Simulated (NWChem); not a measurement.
# CH8BFSi2: energy and gradient calculation

- system: CH8BFSi2, SMILES FB([SiH3])C[SiH3]
- method: HF/def2-SVP, RHF (NWChem 7.3.0)

The geometry comes from this level: PBE0-D4/def2-TZVP.

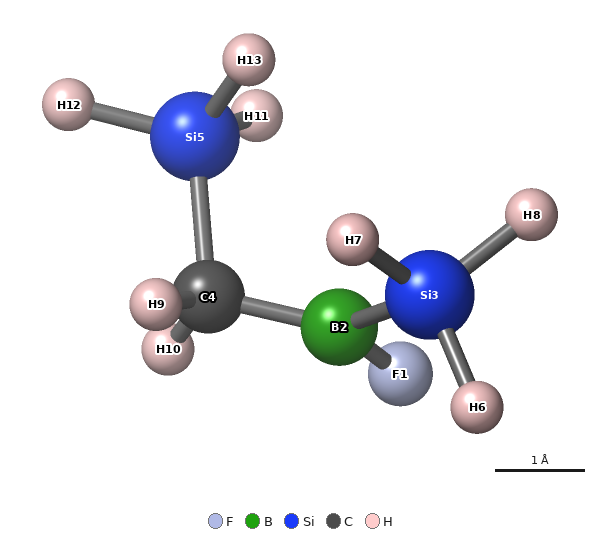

*The structure as given in the input (ball-and-stick view, seen at a tilt; atoms are numbered from 1 in the order of the input).*

Bond lengths as drawn: B–C 1.55 Å, B–F 1.33 Å, B–Si 2.04 Å, C–H 1.09 Å, C–Si 1.89 Å and H–Si 1.49 Å.

Input file:
```python
from ase import Atoms
from ase.calculators.nwchem import NWChem

system = Atoms(['F', 'B', 'Si', 'C', 'Si', 'H', 'H', 'H', 'H', 'H', 'H', 'H', 'H'], positions=[
    [-2.069600, 0.020500, 0.884500],
    [-0.783600, 0.290500, 0.651200],
    [0.547000, -0.231900, 2.109800],
    [-0.400200, 0.913200, -0.709800],
    [0.101700, -0.460800, -1.907100],
    [0.242900, 0.508700, 3.366700],
    [1.946200, 0.083900, 1.710200],
    [0.460500, -1.689300, 2.405500],
    [0.480200, 1.558800, -0.634400],
    [-1.226700, 1.460300, -1.175000],
    [-1.046200, -1.368000, -2.163100],
    [0.549300, 0.135200, -3.192100],
    [1.218700, -1.255800, -1.331700],
])

calc = NWChem(
    label='run',
    theory='scf',
    memory='2200 mb',
    basis='def2-SVP',
    basispar='spherical bse',
    scf={'nopen': '0', 'rhf': None, 'thresh': '1e-08', 'maxiter': '80', 'print': 'low'},
)
system.calc = calc

forces = system.get_forces()
print("Total energy (eV):", round(system.get_potential_energy(), 6))
print("forces (eV/A):")
for s, f in zip(system.symbols, forces):
    print(f"{s:2s} {f[0]:10.5f} {f[1]:10.5f} {f[2]:10.5f}")
```

File run.nwi:
```
title "run"

permanent_dir run

scratch_dir run

start run

geometry units angstrom nocenter noautosym noautoz
  F  -2.0695999999999999e+00 2.0500000000000001e-02 8.8449999999999995e-01
  B  -7.8359999999999996e-01 2.9049999999999998e-01 6.5120000000000000e-01
  Si 5.4700000000000004e-01 -2.3190000000000000e-01 2.1097999999999999e+00
  C  -4.0020000000000000e-01 9.1320000000000001e-01 -7.0979999999999999e-01
  Si 1.0170000000000000e-01 -4.6079999999999999e-01 -1.9071000000000000e+00
  H  2.4290000000000000e-01 5.0870000000000004e-01 3.3666999999999998e+00
  H  1.9461999999999999e+00 8.3900000000000002e-02 1.7101999999999999e+00
  H  4.6050000000000002e-01 -1.6893000000000000e+00 2.4055000000000000e+00
  H  4.8020000000000002e-01 1.5588000000000000e+00 -6.3439999999999996e-01
  H  -1.2266999999999999e+00 1.4602999999999999e+00 -1.1750000000000000e+00
  H  -1.0462000000000000e+00 -1.3680000000000001e+00 -2.1631000000000000e+00
  H  5.4930000000000001e-01 1.3519999999999999e-01 -3.1920999999999999e+00
  H  1.2186999999999999e+00 -1.2558000000000000e+00 -1.3317000000000001e+00
end

memory 2200 mb

basis spherical bse noprint
   * library def2-SVP
end

scf
  nopen 0
  rhf
  thresh 1e-08
  maxiter 80
  print low
end

task scf gradient
```

Hardware: 1 thread of Intel Xeon (Sapphire Rapids), 16 GiB of memory available, shared host.

Command:
```bash
export ASE_NWCHEM_COMMAND="nwchem PREFIX.nwi > PREFIX.nwo"
python run.py
```

Log:
```
Total energy (eV): -20252.179246
forces (eV/A):
F     0.19659    0.04037   -0.04016
B    -0.49005   -0.02422    0.28251
Si    0.20049   -0.10351    0.34021
C     0.08783    0.17427   -0.28514
Si    0.07569   -0.15848   -0.34782
H     0.01753   -0.02350   -0.05975
H    -0.05821   -0.01028    0.01496
H     0.00848    0.05975   -0.02587
H    -0.06438    0.03733    0.01769
H     0.03430    0.01255    0.06130
H     0.07137    0.02623    0.00936
H    -0.02360   -0.05502    0.06834
H    -0.05605    0.02448   -0.03558
```

Key numbers:

| quantity | value |
| --- | --- |
| outcome | converged |
| total energy | −744.253866 hartree |
| basis functions | 118 |
| largest force | 0.566 eV/Å |
| wall time | 25 s |
| peak memory | 0.1 GiB |
